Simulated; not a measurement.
# Iron, diamond under r²SCAN: from relaxation to bulk modulus, part 2 of 2

Aim: take iron in the diamond structure, relax it, solve it on a dense k-mesh, switch on spin-orbit coupling, then scale the cell to 7 volumes from 88 to 112 % of the relaxed one and try a fit of the equation of state. The start is ferromagnetic. The k-meshes are 11×11×11 for the relaxation; 19×19×19 for the dense run; 11×11×11 for spin-orbit coupling; 13×13×13 for the volumes.

DFT, r2SCAN, plane waves (500 eV) with PAW, scalar-relativistic. The steps go on from the part before.

## Step 4: Spin-orbit coupling switched on

This is Fe in the diamond structure; at room conditions it is bcc.

The input, input.yaml:

```yaml
crystal:
  lattice:
    - [0.0, 2.4052586827, 2.4052586827]
    - [2.4052586827, 0.0, 2.4052586827]
    - [2.4052586827, 2.4052586827, 0.0]
  atoms:
    - { symbol: Fe, position: [0.125, 0.125, 0.125], spin: 0.079, spin_axis: [0, 0, 1] }
    - { symbol: Fe, position: [0.875, 0.875, 0.875], spin: 0.079, spin_axis: [0, 0, 1] }
hamiltonian:
  xc: r2scan
  pseudopotentials:
    kind: paw_fr
    paw:
      Fe: "pseudopotentials/Fe.paw"
basis:
  ecutwfc: 500
  fft_grid_basis: typed
kpoints:
  mp_grid: { grid: [11, 11, 11], shift: [0, 0, 0] }
magnetization:
  noncollinear: true
  spin_orbit: true
scf:
  occupations: { method: fermi_dirac, width: 0.05 }
```

Launch:

```bash
$ dft run input.yaml --threads 1 --pin off --max-ram 3584MiB --backend cpu --events-out ev --progress --plain --runs-dir out
```

The program printed (excerpt; [...] marks lines left out):

```text
[...]
Pseudopotentials: kind: paw_fr
Pseudopotential: Fe, paw_fr, valence charge 16, recommended cutoff 500 eV (meta_gga), <dir>
Functional definition: r2SCAN
[...]
Crystal: 2 atoms, lattice volume = 27.830 Å³
Basis set: ecut = 500 eV, 725 PW (Γ), exchange–correlation on 100×100×100 points (64 copies of the dense FFT grid, shifted against one another)
[...]
Magnetization: |M| = 0.1511 μB,  M = (+0.0000, -0.0000, +0.1511) μB
Absolute magnetization: 0.1695 μB (∫|m|, with the PAW one-centre terms)
  site 0: m = (-0.0000, -0.0000, +0.0771) μB, |m| = 0.0771 μB  (R = 0.86 Å)
  site 1: m = (-0.0000, +0.0000, +0.0771) μB, |m| = 0.0771 μB  (R = 0.86 Å)
Free energy (F): -8965.541383 eV
[...]
E sigma→0 (E₀):  -8965.531548 eV
Entropy (-TS):   -0.019670 eV (-9.835 meV/atom)
Fermi energy:    14.188186 eV
[...]
```

Wall time 6.3 min (1 thread of Intel Xeon Platinum 8259CL at 2.50GHz (Skylake/Cascade Lake), shared host); peak memory 0.8 GiB.

With and without spin-orbit coupling:

```tsv
	scalar-relativistic	with spin-orbit coupling
k-mesh	19×19×19	11×11×11
gap on the mesh	none (levels filled in part)	none (levels filled in part)
magnetic state	non-magnetic	ferromagnetic
```

The meshes differ, so small differences between the columns need not come from spin-orbit coupling.

## Step 5: Volume × 0.88

The input, input.yaml:

```yaml
crystal:
  lattice:
    - [0.0, 2.3049208427, 2.3049208427]
    - [2.3049208427, 0.0, 2.3049208427]
    - [2.3049208427, 2.3049208427, 0.0]
  atoms:
    - { symbol: Fe, position: [0.125, 0.125, 0.125], spin: 0.079 }
    - { symbol: Fe, position: [0.875, 0.875, 0.875], spin: 0.079 }
hamiltonian:
  xc: r2scan
  pseudopotentials:
    kind: paw
    paw:
      Fe: "pseudopotentials/Fe.paw"
basis:
  ecutwfc: 500
  fft_grid_basis: typed
kpoints:
  mp_grid: { grid: [13, 13, 13], shift: [0, 0, 0] }
magnetization:
  spin_polarized: true
scf:
  occupations: { method: fermi_dirac, width: 0.05 }
  lower_state_search: "off"
output:
  stress: true
```

Launch:

```bash
$ dft run input.yaml --threads 1 --pin off --max-ram 3584MiB --backend cpu --events-out ev --progress --plain --runs-dir out
```

The program printed (excerpt; [...] marks lines left out):

```text
[...]
[... 3 set-up lines as earlier in the session ...]
[...]
Crystal: 2 atoms, lattice volume = 24.491 Å³
Basis set: ecut = 500 eV, 609 PW (Γ), exchange–correlation on 96×96×96 points (64 copies of the dense FFT grid, shifted against one another)
Bands: 21, of which v1, the nominal top of the filled ones, is band 16 counted from 1 (15 counted from 0)
[... 1 set-up line as earlier in the session ...]
Space group: Fd-3m (ITA 227), of the structure as read, at distance tolerance 2.9e-5 Å
[...]
WARN: the starting moments were not kept: the SCF closed with an absolute magnetisation of 4.5e-5 μB, where they sum to 0.158 μB in size (2 sites). That is at most 0.1 of that sum. Measured as dr2_m measures the in/out step, that magnetisation stands 1.5e-9 eV from none, at or under the [...]
Absolute magnetization: 0.0000 μB (∫|ρ↑−ρ↓|, with the PAW one-centre terms)
Spin contamination: 0.0000 ħ² per cell (⟨S²⟩ above its minimum at these occupations)
Per-site moments (μB) at R_I (Å): [(1.81014118647876e-5, 0.8233995014398048), (1.8101411864703463e-5, 0.8233995014398048)]
Free energy (F): -8967.765304 eV
[...]
E sigma→0 (E₀):  -8967.757663 eV
Entropy (-TS):   -0.015281 eV (-7.640 meV/atom)
Fermi energy:    16.768115 eV
[...]
--- Stress (GPa, compression-positive) ---
       29.207985       0.000000      -0.000000
        0.000000      29.207985       0.000000
        0.000000       0.000000      29.207985
  P = ⅓ Tr σ = 29.2080 GPa (292.080 kbar)
```

Run time: 27 s. Hardware: 1 thread of Intel Xeon Platinum 8259CL at 2.50GHz (Skylake/Cascade Lake), shared host; peak memory 0.54 GiB.

## Step 6: Volume × 0.92

Changes to input.yaml since step 5:

```diff
@@ -2,5 +2,5 @@
   lattice:
-    - [0.0, 2.3049208427, 2.3049208427]
-    - [2.3049208427, 0.0, 2.3049208427]
-    - [2.3049208427, 2.3049208427, 0.0]
+    - [0.0, 2.339327719, 2.339327719]
+    - [2.339327719, 0.0, 2.339327719]
+    - [2.339327719, 2.339327719, 0.0]
   atoms:
```

Launch:

```bash
$ dft run input.yaml --threads 1 --pin off --max-ram 3584MiB --backend cpu --events-out ev --progress --plain --runs-dir out
```

The program printed (excerpt; [...] marks lines left out):

```text
[...]
[... 3 set-up lines as earlier in the session ...]
[...]
Crystal: 2 atoms, lattice volume = 25.604 Å³
Basis set: ecut = 500 eV, 645 PW (Γ), exchange–correlation on 100×100×100 points (64 copies of the dense FFT grid, shifted against one another)
Bands: 21, of which v1, the nominal top of the filled ones, is band 16 counted from 1 (15 counted from 0)
[... 2 set-up lines as earlier in the session ...]
[...]
WARN: the starting moments were not kept: the SCF closed with an absolute magnetisation of 8.2e-5 μB, where they sum to 0.158 μB in size (2 sites). That is at most 0.1 of that sum. Measured as dr2_m measures the in/out step, that magnetisation stands 5.5e-9 eV from none, at or under the [...]
Absolute magnetization: 0.0001 μB (∫|ρ↑−ρ↓|, with the PAW one-centre terms)
Spin contamination: 0.0000 ħ² per cell (⟨S²⟩ above its minimum at these occupations)
Per-site moments (μB) at R_I (Å): [(3.4849625267155155e-5, 0.8356908583778307), (3.484962526694831e-5, 0.8356908583778307)]
Free energy (F): -8967.925138 eV
[...]
E sigma→0 (E₀):  -8967.916953 eV
Entropy (-TS):   -0.016371 eV (-8.185 meV/atom)
Fermi energy:    15.830387 eV
[...]
--- Stress (GPa, compression-positive) ---
       17.242179       0.000000      -0.000000
        0.000000      17.242179      -0.000000
       -0.000000       0.000000      17.242179
  P = ⅓ Tr σ = 17.2422 GPa (172.422 kbar)
```

Run time: 31 s. Hardware: 1 thread of Intel Xeon Platinum 8259CL at 2.50GHz (Skylake/Cascade Lake), shared host; peak memory 0.54 GiB.

## Step 7: Volume × 0.96

Changes to input.yaml since step 6:

```diff
@@ -2,5 +2,5 @@
   lattice:
-    - [0.0, 2.339327719, 2.339327719]
-    - [2.339327719, 0.0, 2.339327719]
-    - [2.339327719, 2.339327719, 0.0]
+    - [0.0, 2.3727512021, 2.3727512021]
+    - [2.3727512021, 0.0, 2.3727512021]
+    - [2.3727512021, 2.3727512021, 0.0]
   atoms:
```

Launch:

```bash
$ dft run input.yaml --threads 1 --pin off --max-ram 3584MiB --backend cpu --events-out ev --progress --plain --runs-dir out
```

The program printed (excerpt; [...] marks lines left out):

```text
[...]
[... 3 set-up lines as earlier in the session ...]
[...]
Crystal: 2 atoms, lattice volume = 26.717 Å³
Basis set: ecut = 500 eV, 645 PW (Γ), exchange–correlation on 100×100×100 points (64 copies of the dense FFT grid, shifted against one another)
Bands: 21, of which v1, the nominal top of the filled ones, is band 16 counted from 1 (15 counted from 0)
[... 2 set-up lines as earlier in the session ...]
[...]
WARN: the starting moments were not kept: the SCF closed with an absolute magnetisation of 1.3e-5 μB, where they sum to 0.158 μB in size (2 sites). That is at most 0.1 of that sum. Measured as dr2_m measures the in/out step, that magnetisation stands 1.4e-10 eV from none, at or under the [...]
Absolute magnetization: 0.0000 μB (∫|ρ↑−ρ↓|, with the PAW one-centre terms)
Spin contamination: 0.0000 ħ² per cell (⟨S²⟩ above its minimum at these occupations)
Per-site moments (μB) at R_I (Å): [(-5.7156292757355e-6, 0.8476309123749489), (-5.715629275850678e-6, 0.8476309123749489)]
Free energy (F): -8968.010380 eV
[...]
E sigma→0 (E₀):  -8968.001635 eV
Entropy (-TS):   -0.017491 eV (-8.745 meV/atom)
Fermi energy:    14.970230 eV
[...]
--- Stress (GPa, compression-positive) ---
        7.638853       0.000000       0.000000
        0.000000       7.638853       0.000000
        0.000000      -0.000000       7.638853
  P = ⅓ Tr σ = 7.6389 GPa (76.389 kbar)
```

It took 41 s on 1 thread of Intel Xeon Platinum 8259CL at 2.50GHz (Skylake/Cascade Lake), shared host; peak memory 0.55 GiB.

## Step 8: Volume × 1.0

Changes to input.yaml since step 7:

```diff
@@ -2,5 +2,5 @@
   lattice:
-    - [0.0, 2.3727512021, 2.3727512021]
-    - [2.3727512021, 0.0, 2.3727512021]
-    - [2.3727512021, 2.3727512021, 0.0]
+    - [0.0, 2.4052586827, 2.4052586827]
+    - [2.4052586827, 0.0, 2.4052586827]
+    - [2.4052586827, 2.4052586827, 0.0]
   atoms:
```

Launch:

```bash
$ dft run input.yaml --threads 1 --pin off --max-ram 3584MiB --backend cpu --events-out ev --progress --plain --runs-dir out
```

The program printed (excerpt; [...] marks lines left out):

```text
[...]
[... 3 set-up lines as earlier in the session ...]
[...]
Crystal: 2 atoms, lattice volume = 27.830 Å³
Basis set: ecut = 500 eV, 725 PW (Γ), exchange–correlation on 100×100×100 points (64 copies of the dense FFT grid, shifted against one another)
[...]
Per-site moments (μB) at R_I (Å): [(-0.0003711433536671994, 0.859243737780159), (-0.0003711433536669744, 0.859243737780159)]
Free energy (F): -8968.035650 eV
[...]
E sigma→0 (E₀):  -8968.026331 eV
Entropy (-TS):   -0.018639 eV (-9.319 meV/atom)
Fermi energy:    14.178664 eV
[...]
--- Stress (GPa, compression-positive) ---
       -0.085521      -0.000000       0.000000
       -0.000000      -0.085521       0.000000
        0.000000      -0.000000      -0.085521
  P = ⅓ Tr σ = -0.0855 GPa (-0.855 kbar)
```

Run time: 34 s. Hardware: 1 thread of Intel Xeon Platinum 8259CL at 2.50GHz (Skylake/Cascade Lake), shared host; peak memory 0.55 GiB.

## Step 9: Volume × 1.04

Changes to input.yaml since step 8:

```diff
@@ -2,5 +2,5 @@
   lattice:
-    - [0.0, 2.4052586827, 2.4052586827]
-    - [2.4052586827, 0.0, 2.4052586827]
-    - [2.4052586827, 2.4052586827, 0.0]
+    - [0.0, 2.436910453, 2.436910453]
+    - [2.436910453, 0.0, 2.436910453]
+    - [2.436910453, 2.436910453, 0.0]
   atoms:
```

Launch:

```bash
$ dft run input.yaml --threads 1 --pin off --max-ram 3584MiB --backend cpu --events-out ev --progress --plain --runs-dir out
```

The program printed (excerpt; [...] marks lines left out):

```text
[...]
[... 3 set-up lines as earlier in the session ...]
[...]
Crystal: 2 atoms, lattice volume = 28.943 Å³
Basis set: ecut = 500 eV, 725 PW (Γ), exchange–correlation on 108×108×108 points (64 copies of the dense FFT grid, shifted against one another)
[...]
Per-site moments (μB) at R_I (Å): [(-0.0003406171063485853, 0.8705508731064107), (-0.0003406171063485752, 0.8705508731064107)]
Free energy (F): -8968.012683 eV
[...]
E sigma→0 (E₀):  -8968.002781 eV
Entropy (-TS):   -0.019804 eV (-9.902 meV/atom)
Fermi energy:    13.448130 eV
[...]
--- Stress (GPa, compression-positive) ---
       -6.300390       0.000000      -0.000000
        0.000000      -6.300390       0.000000
       -0.000000      -0.000000      -6.300390
  P = ⅓ Tr σ = -6.3004 GPa (-63.004 kbar)
```

It took 64 s on 1 thread of Intel Xeon Platinum 8259CL at 2.50GHz (Skylake/Cascade Lake), shared host; peak memory 0.58 GiB.

## Step 10: Volume × 1.08

Changes to input.yaml since step 9:

```diff
@@ -2,5 +2,5 @@
   lattice:
-    - [0.0, 2.436910453, 2.436910453]
-    - [2.436910453, 0.0, 2.436910453]
-    - [2.436910453, 2.436910453, 0.0]
+    - [0.0, 2.4677606958, 2.4677606958]
+    - [2.4677606958, 0.0, 2.4677606958]
+    - [2.4677606958, 2.4677606958, 0.0]
   atoms:
```

Launch:

```bash
$ dft run input.yaml --threads 1 --pin off --max-ram 3584MiB --backend cpu --events-out ev --progress --plain --runs-dir out
```

The program printed (excerpt; [...] marks lines left out):

```text
[...]
[... 3 set-up lines as earlier in the session ...]
[...]
Crystal: 2 atoms, lattice volume = 30.057 Å³
Basis set: ecut = 500 eV, 749 PW (Γ), exchange–correlation on 108×108×108 points (64 copies of the dense FFT grid, shifted against one another)
[...]
Per-site moments (μB) at R_I (Å): [(0.3529477240172626, 0.8815716743722191), (0.3529477240172626, 0.8815716743722191)]
Free energy (F): -8967.958218 eV
[...]
E sigma→0 (E₀):  -8967.948664 eV
Entropy (-TS):   -0.019109 eV (-9.554 meV/atom)
Fermi energy:    12.817663 eV
[...]
--- Stress (GPa, compression-positive) ---
      -10.230970      -0.000000       0.000000
       -0.000000     -10.230970       0.000000
        0.000000      -0.000000     -10.230970
  P = ⅓ Tr σ = -10.2310 GPa (-102.310 kbar)
```

Wall time 2.1 min (1 thread of Intel Xeon Platinum 8259CL at 2.50GHz (Skylake/Cascade Lake), shared host); peak memory 0.59 GiB.

## Step 11: Volume × 1.12

Changes to input.yaml since step 10:

```diff
@@ -2,5 +2,5 @@
   lattice:
-    - [0.0, 2.4677606958, 2.4677606958]
-    - [2.4677606958, 0.0, 2.4677606958]
-    - [2.4677606958, 2.4677606958, 0.0]
+    - [0.0, 2.4978583047, 2.4978583047]
+    - [2.4978583047, 0.0, 2.4978583047]
+    - [2.4978583047, 2.4978583047, 0.0]
   atoms:
```

Launch:

```bash
$ dft run input.yaml --threads 1 --pin off --max-ram 3584MiB --backend cpu --events-out ev --progress --plain --runs-dir out
```

The program printed (excerpt; [...] marks lines left out):

```text
[...]
[... 3 set-up lines as earlier in the session ...]
[...]
Crystal: 2 atoms, lattice volume = 31.170 Å³
Basis set: ecut = 500 eV, 749 PW (Γ), exchange–correlation on 108×108×108 points (64 copies of the dense FFT grid, shifted against one another)
[...]
Per-site moments (μB) at R_I (Å): [(0.42235670928512115, 0.8923236081062036), (0.42235670928512103, 0.8923236081062036)]
Free energy (F): -8967.873733 eV
[...]
E sigma→0 (E₀):  -8967.863978 eV
Entropy (-TS):   -0.019511 eV (-9.755 meV/atom)
Fermi energy:    12.204663 eV
[...]
--- Stress (GPa, compression-positive) ---
      -13.928517      -0.000000       0.000000
       -0.000000     -13.928517       0.000000
       -0.000000      -0.000000     -13.928517
  P = ⅓ Tr σ = -13.9285 GPa (-139.285 kbar)
```

Run time: 2 min. Hardware: 1 thread of Intel Xeon Platinum 8259CL at 2.50GHz (Skylake/Cascade Lake), shared host; peak memory 0.58 GiB.

## Step 12: Energy and pressure against volume

All volumes keep the relaxed shape and fractional coordinates.

```tsv
V (Å³/atom)	E − lowest (meV/atom)	P from the stress (GPa)	largest moment (μB)
12.245	134.3	29.21	0.00
12.802	54.7	17.24	0.00
13.358	12.3	7.64	0.00
13.915	0.0	-0.09	0.00
14.472	11.8	-6.30	0.00
15.028	38.8	-10.23	0.35
15.585	81.2	-13.93	0.42
```

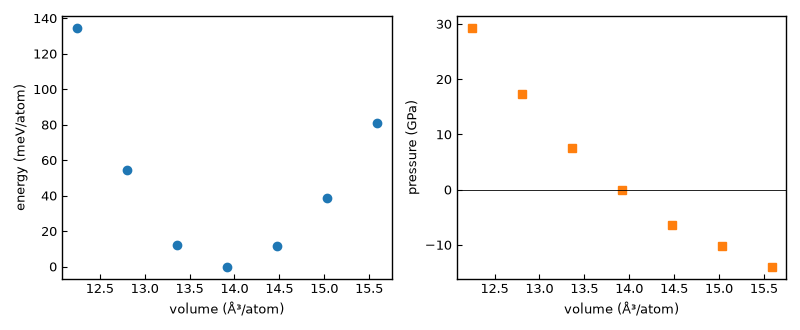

Energy and pressure against volume.

No single fit is made: the magnetic state changes along the curve.

## Step 13: Summary of results

What follows sums up all 2 parts.

| quantity | value |
| --- | --- |
| space group (spins left aside) | Fd-3m (No. 227) |
| conventional cell | a = 4.811 Å |
| volume | 13.915 Å³/atom |
| shortest distance | 2.083 Å |
| gap on the mesh | none (levels filled in part) |
| magnetic state | non-magnetic |
| relative to bcc, ferromagnetic | +1879 meV/atom |
| magnetic state with spin-orbit coupling | ferromagnetic, up to 0.08 μB per atom |

In words: The relaxation shrank the cell by 12.5 % in volume. It lies 1879 meV/atom above the element's reference form at the same level (bcc, ferromagnetic, from a run of its own); part of this is magnetic energy, as this run has no moments. The moments die out: the run ends non-magnetic. No gap shows: it is a metal or semimetal at this level. The largest spin moment is 0.08 μB in the spin-orbit run and 0.00 μB without; mesh and site projection of the two kinds of run can differ, so the change can't be laid on spin-orbit coupling. Totals with and without spin-orbit coupling (+1.2 eV/atom apart) can't be read as binding, since the two-component data shift the zero of energy. The symmetry was held, so the structure may be unstable against distortions that break it.
